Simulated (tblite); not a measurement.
# Run report: AlBCl₃O₂ (charge −1), geometry relaxation (part 1 of 2)

The run: geometry relaxation of AlBCl₃O₂, charge −1, SMILES ClB1[O][Al-]([Cl])([Cl])[O]1. Method and program: GFN2-xTB geometry optimisation, gas phase (tblite 0.8.0).

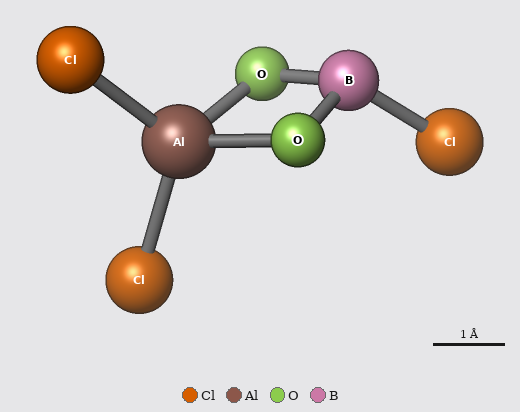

The structure as given in the input (ball-and-stick view, seen at a tilt). Sticks mark near contacts.

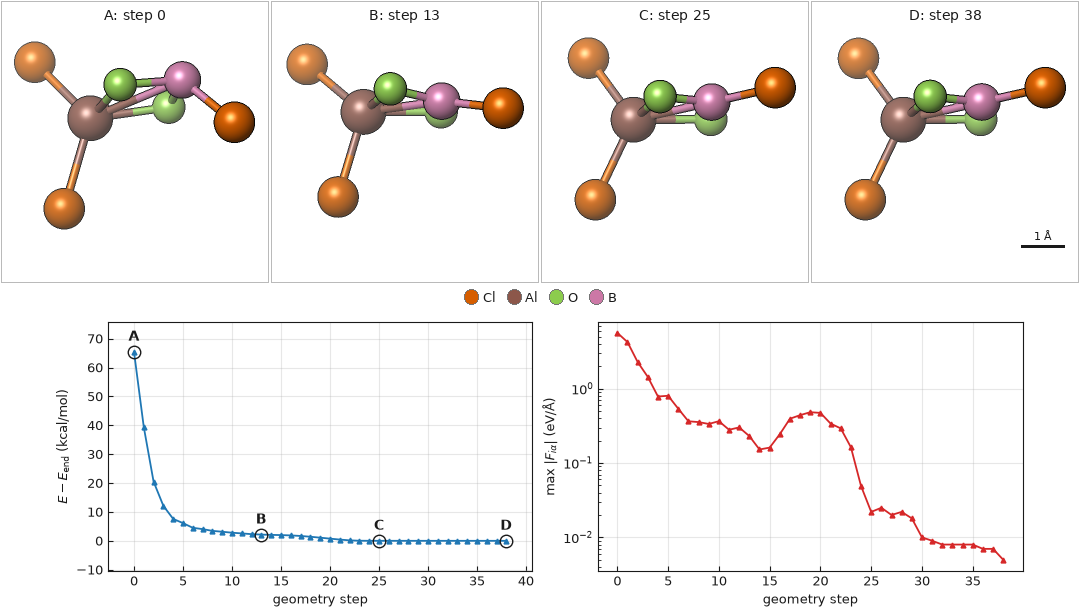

Frames of the relaxation (ball-and-stick view, seen at a tilt) above the curves, on which the letters mark them (steps are counted from 0).

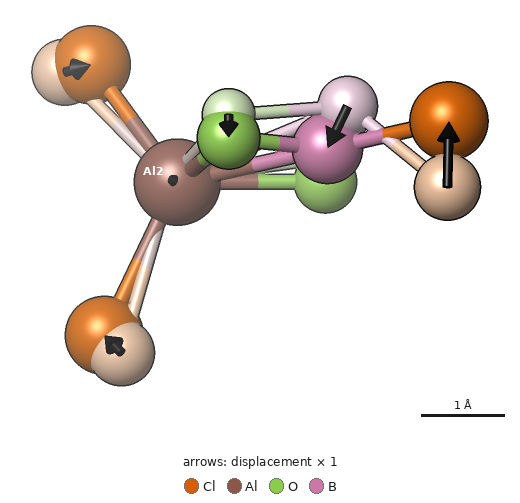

Start (faint) and end (solid) with the displacements as black arrows, at true length (ball-and-stick view, seen at a tilt). The two geometries are laid on each other by the best rigid fit. The atom that moves furthest after the best rigid fit is Cl6 (0.83 Å). By element the largest moves are Cl 0.83 Å, B 0.57 Å, O 0.30 Å, Al 0.11 Å. Among the contacts that change: Al2–B5 2.578 → 2.138 Å, O4–B5 1.533 → 1.349 Å, B5–O7 1.514 → 1.349 Å, B5–Cl6 1.875 → 1.732 Å. Among the angles that change: Al2–B5–Cl6 126.4° → 180.0°, O4–B5–O7 92.8° → 115.7°, Al2–O7–B5 98.9° → 83.3°. Over 38 geometry steps the energy falls by 65.5 kcal/mol. Largest force component: 5.6 eV/Å at the start, 0.005 eV/Å at the end. (Atoms are counted from 1 in the order of the input.)

The input and output of the run follow.

### Input
```
{"job": {"kind": "relax", "xc": "GFN2-xTB", "basis": "xTB"}, "charge": -1, "multiplicity": 1}
Cl     0.663809     0.962898    -3.151985
Al     0.465048     0.430138    -1.017060
Cl     1.984243     1.168264     0.359707
O     -1.320738     0.527321    -0.357056
B     -1.522387    -0.981839    -0.177800
Cl    -2.908127    -1.687651    -1.225484
O     -0.139214    -1.305351    -0.702793
```

The first line tells a small driver script what to run in tblite; the rest is the geometry in Å.

Launched with:
```bash
OMP_NUM_THREADS=1 python <driver script> task.json out
```

### What the program printed
```
step      E/eV     max force
  0    -669.45845    8.192
  1    -670.58835    5.799
  2    -671.40815    2.296
  3    -671.77170    1.702
  4    -671.96736    1.020
  5    -672.03070    0.970
  6    -672.10096    0.628
  7    -672.12068    0.444
  8    -672.14706    0.397
  9    -672.16013    0.391
 10    -672.17467    0.465
 11    -672.18523    0.371
 12    -672.19646    0.330
 13    -672.20321    0.240
 14    -672.20733    0.180
 15    -672.21045    0.189
 16    -672.21530    0.290
 17    -672.22346    0.425
 18    -672.23538    0.458
 19    -672.24921    0.574
 20    -672.26360    0.565
 21    -672.27780    0.412
 22    -672.28943    0.319
 23    -672.29516    0.178
 24    -672.29632    0.049
 25    -672.29643    0.027
 26    -672.29648    0.028
 27    -672.29653    0.023
 28    -672.29658    0.026
 29    -672.29662    0.022
 30    -672.29664    0.012
 31    -672.29665    0.010
 32    -672.29666    0.008
 33    -672.29666    0.009
 34    -672.29667    0.009
 35    -672.29668    0.008
 36    -672.29668    0.008
 37    -672.29669    0.009
 38    -672.29669    0.007
```

### Trajectory as extended XYZ (Å, eV, eV/Å), 39 frames, from step=0 to step=38
```
7
Properties=species:S:1:pos:R:3:forces:R:3 step=0 energy=-669.45845
Cl    0.6638    0.9629   -3.1520   -0.0540  -0.3190   1.4390
Al    0.4650    0.4301   -1.0171   -1.4290  -0.7800   0.5240
Cl    1.9842    1.1683    0.3597   -0.7530  -0.3550  -0.8370
O    -1.3207    0.5273   -0.3571   -1.2750  -1.9500   1.2780
B    -1.5224   -0.9818   -0.1778    4.3150   4.1000  -5.6290
Cl   -2.9081   -1.6877   -1.2255    1.0390   0.3450   1.7730
O    -0.1392   -1.3054   -0.7028   -1.8440  -1.0420   1.4510
7
Properties=species:S:1:pos:R:3:forces:R:3 step=1 energy=-670.58835
Cl    0.6630    0.9583   -3.1314   -0.1050  -0.3400   1.4180
Al    0.4446    0.4190   -1.0096   -1.1020  -0.6280   0.5180
Cl    1.9735    1.1632    0.3478   -0.7870  -0.3730  -0.8170
O    -1.3389    0.4995   -0.3388   -0.8700  -0.9330   0.8200
B    -1.4607   -0.9233   -0.2582    2.7610   2.8500  -4.2280
Cl   -2.8933   -1.6827   -1.2002    0.8920   0.3160   1.4810
O    -0.1656   -1.3202   -0.6821   -0.7900  -0.8920   0.8080
7
Properties=species:S:1:pos:R:3:forces:R:3 step=2 energy=-671.40815
Cl    0.6604    0.9497   -3.0953   -0.1660  -0.3470   1.3240
Al    0.4163    0.4029   -0.9964   -0.5310  -0.3720   0.4800
Cl    1.9535    1.1537    0.3269   -0.7760  -0.3650  -0.7430
O    -1.3615    0.4747   -0.3175   -0.2980   1.4680   0.2830
B    -1.3889   -0.8495   -0.3672   -0.0770   0.2540  -2.2810
Cl   -2.8704   -1.6747   -1.1622    0.6790   0.2680   1.0740
O    -0.1867   -1.3431   -0.6608    1.1680  -0.9060  -0.1370
7
Properties=species:S:1:pos:R:3:forces:R:3 step=3 energy=-671.77170
Cl    0.6559    0.9385   -3.0510   -0.1870  -0.3130   1.1050
Al    0.3915    0.3874   -0.9803   -0.0670  -0.1200   0.4940
Cl    1.9282    1.1418    0.3018   -0.6490  -0.3050  -0.5940
O    -1.3789    0.4926   -0.3008    0.2750   1.4390  -0.1900
B    -1.3549   -0.8083   -0.4677   -1.0610  -0.7750  -1.0820
Cl   -2.8454   -1.6653   -1.1217    0.5320   0.2390   0.7310
O    -0.1737   -1.3729   -0.6528    1.1570  -0.1630  -0.4640
7
Properties=species:S:1:pos:R:3:forces:R:3 step=4 energy=-671.96736
Cl    0.6490    0.9244   -2.9976   -0.1680  -0.2380   0.7480
Al    0.3725    0.3741   -0.9586    0.1740   0.0630   0.5140
Cl    1.8975    1.1274    0.2723   -0.3540  -0.1670  -0.3210
O    -1.3853    0.5260   -0.2927    0.6510  -0.0590  -0.7840
B    -1.3461   -0.7901   -0.5638   -0.7690  -0.4530   0.0570
Cl   -2.8166   -1.6537   -1.0779    0.3000   0.1440   0.3960
O    -0.1484   -1.3943   -0.6541    0.1670   0.7100  -0.6100
7
Properties=species:S:1:pos:R:3:forces:R:3 step=5 energy=-672.03070
Cl    0.6445    0.9170   -2.9718   -0.1430  -0.1840   0.5560
Al    0.3699    0.3715   -0.9446    0.1090   0.0260   0.4030
Cl    1.8841    1.1210    0.2595   -0.1250  -0.0550  -0.1180
O    -1.3769    0.5313   -0.3031    0.4910  -0.2380  -0.8020
B    -1.3538   -0.7903   -0.5888   -0.2970  -0.2560   0.2840
Cl   -2.8042   -1.6484   -1.0599    0.0850   0.0260   0.2800
O    -0.1409   -1.3883   -0.6638   -0.1190   0.6810  -0.6030
7
Properties=species:S:1:pos:R:3:forces:R:3 step=6 energy=-672.10096
Cl    0.6356    0.9036   -2.9277   -0.0770  -0.0780   0.2060
Al    0.3695    0.3688   -0.9182   -0.0700  -0.0360   0.0670
Cl    1.8664    1.1128    0.2428    0.3180   0.1580   0.2710
O    -1.3552    0.5331   -0.3369   -0.0610  -0.1500  -0.5370
B    -1.3694   -0.7981   -0.6086    0.4910   0.2310   0.3160
Cl   -2.7891   -1.6424   -1.0320   -0.3490  -0.2320   0.1410
O    -0.1352   -1.3641   -0.6918   -0.2510   0.1050  -0.4640
7
Properties=species:S:1:pos:R:3:forces:R:3 step=7 energy=-672.12068
Cl    0.6330    0.9004   -2.9185   -0.0530  -0.0490   0.1320
Al    0.3698    0.3687   -0.9131    0.0100   0.0220   0.0050
Cl    1.8689    1.1141    0.2448    0.3100   0.1510   0.2800
O    -1.3509    0.5316   -0.3521   -0.2070   0.0430  -0.3530
B    -1.3683   -0.7991   -0.6022    0.3550   0.1770   0.1200
Cl   -2.7926   -1.6451   -1.0267   -0.2970  -0.2060   0.1810
O    -0.1372   -1.3569   -0.7046   -0.1160  -0.1380  -0.3640
7
Properties=species:S:1:pos:R:3:forces:R:3 step=8 energy=-672.14706
Cl    0.6275    0.8940   -2.8993    0.0040   0.0180  -0.0410
Al    0.3717    0.3697   -0.9043    0.1770   0.1180  -0.0140
Cl    1.8784    1.1189    0.2531    0.2120   0.0960   0.2400
O    -1.3498    0.5331   -0.3827   -0.3050   0.2370  -0.0680
B    -1.3617   -0.7977   -0.5944   -0.0400  -0.0050  -0.2190
Cl   -2.8029   -1.6532   -1.0120   -0.1190  -0.1090   0.2650
O    -0.1404   -1.3510   -0.7329    0.0700  -0.3550  -0.1630
7
Properties=species:S:1:pos:R:3:forces:R:3 step=9 energy=-672.16013
Cl    0.6241    0.8899   -2.8865    0.0450   0.0660  -0.1630
Al    0.3749    0.3717   -0.8980    0.1990   0.1140   0.0180
Cl    1.8858    1.1225    0.2605    0.1440   0.0580   0.2110
O    -1.3539    0.5375   -0.4019   -0.2260   0.1610   0.0260
B    -1.3577   -0.7957   -0.5978   -0.1900  -0.0710  -0.3350
Cl   -2.8093   -1.6590   -0.9968   -0.0330  -0.0600   0.2880
O    -0.1412   -1.3531   -0.7520    0.0610  -0.2670  -0.0450
7
Properties=species:S:1:pos:R:3:forces:R:3 step=10 energy=-672.17467
Cl    0.6208    0.8860   -2.8729    0.0920   0.1140  -0.2740
Al    0.3813    0.3752   -0.8885    0.1430   0.0580   0.0590
Cl    1.8966    1.1275    0.2728    0.0540   0.0080   0.1670
O    -1.3626    0.5443   -0.4248   -0.0290  -0.0470   0.0640
B    -1.3547   -0.7926   -0.6122   -0.2690  -0.1030  -0.3650
Cl   -2.8167   -1.6669   -0.9710    0.0330  -0.0200   0.2770
O    -0.1421   -1.3597   -0.7758   -0.0250  -0.0090   0.0720
7
Properties=species:S:1:pos:R:3:forces:R:3 step=11 energy=-672.18523
Cl    0.6203    0.8854   -2.8680    0.1150   0.1270  -0.2700
Al    0.3874    0.3781   -0.8806    0.0610   0.0040   0.0460
Cl    1.9049    1.1309    0.2841   -0.0110  -0.0260   0.1280
O    -1.3694    0.5478   -0.4392    0.1200  -0.1870   0.0380
B    -1.3559   -0.7909   -0.6309   -0.2280  -0.0840  -0.2800
Cl   -2.8211   -1.6728   -0.9472    0.0310  -0.0190   0.2340
O    -0.1436   -1.3647   -0.7907   -0.0880   0.1860   0.1040
7
Properties=species:S:1:pos:R:3:forces:R:3 step=12 energy=-672.19646
Cl    0.6223    0.8874   -2.8683    0.1260   0.1150  -0.1750
Al    0.3950    0.3811   -0.8718   -0.0380  -0.0460  -0.0260
Cl    1.9134    1.1340    0.2991   -0.0820  -0.0630   0.0770
O    -1.3748    0.5482   -0.4532    0.2140  -0.2420  -0.0170
B    -1.3613   -0.7904   -0.6577   -0.0890  -0.0230  -0.1000
Cl   -2.8253   -1.6797   -0.9165   -0.0170  -0.0430   0.1630
O    -0.1467   -1.3670   -0.8041   -0.1130   0.3010   0.0780
7
Properties=species:S:1:pos:R:3:forces:R:3 step=13 energy=-672.20321
Cl    0.6262    0.8912   -2.8730    0.1240   0.0940  -0.0660
Al    0.3995    0.3825   -0.8678   -0.0730  -0.0510  -0.0980
Cl    1.9171    1.1348    0.3100   -0.1270  -0.0840   0.0370
O    -1.3748    0.5451   -0.4610    0.1710  -0.1500  -0.0460
B    -1.3673   -0.7912   -0.6755    0.0310   0.0280   0.0400
Cl   -2.8283   -1.6847   -0.8952   -0.0640  -0.0670   0.1130
O    -0.1499   -1.3639   -0.8101   -0.0640   0.2300   0.0190
7
Properties=species:S:1:pos:R:3:forces:R:3 step=14 energy=-672.20733
Cl    0.6312    0.8957   -2.8782    0.1180   0.0760   0.0090
Al    0.4014    0.3829   -0.8681   -0.0540  -0.0250  -0.1430
Cl    1.9169    1.1335    0.3173   -0.1520  -0.0960   0.0100
O    -1.3717    0.5412   -0.4655    0.0620   0.0030  -0.0420
B    -1.3715   -0.7923   -0.6838    0.0800   0.0420   0.1090
Cl   -2.8314   -1.6890   -0.8814   -0.0710  -0.0700   0.0900
O    -0.1523   -1.3583   -0.8128    0.0170   0.0700  -0.0330
7
Properties=species:S:1:pos:R:3:forces:R:3 step=15 energy=-672.21045
Cl    0.6371    0.9005   -2.8822    0.1130   0.0660   0.0440
Al    0.4020    0.3828   -0.8714   -0.0200   0.0070  -0.1580
Cl    1.9138    1.1308    0.3225   -0.1610  -0.1000  -0.0060
O    -1.3683    0.5388   -0.4693   -0.0430   0.1250  -0.0260
B    -1.3736   -0.7928   -0.6862    0.0730   0.0290   0.1250
Cl   -2.8350   -1.6932   -0.8709   -0.0370  -0.0490   0.0870
O    -0.1534   -1.3531   -0.8150    0.0750  -0.0780  -0.0650
7
Properties=species:S:1:pos:R:3:forces:R:3 step=16 energy=-672.21530
Cl    0.6484    0.9090   -2.8874    0.1060   0.0570   0.0610
Al    0.4025    0.3830   -0.8797    0.0190   0.0430  -0.1560
Cl    1.9057    1.1246    0.3303   -0.1590  -0.0980  -0.0170
O    -1.3641    0.5373   -0.4757   -0.1680   0.2360  -0.0070
B    -1.3751   -0.7930   -0.6869    0.0400   0.0010   0.1230
Cl   -2.8409   -1.7004   -0.8532    0.0460   0.0040   0.0900
O    -0.1538   -1.3467   -0.8200    0.1150  -0.2440  -0.0940
```

Time and hardware: the GFN2-xTB geometry optimisation behind this (7 atoms in its input) needed 0.5 s of wall time on one thread of Intel Xeon 6975P-C. The host was shared with other jobs.
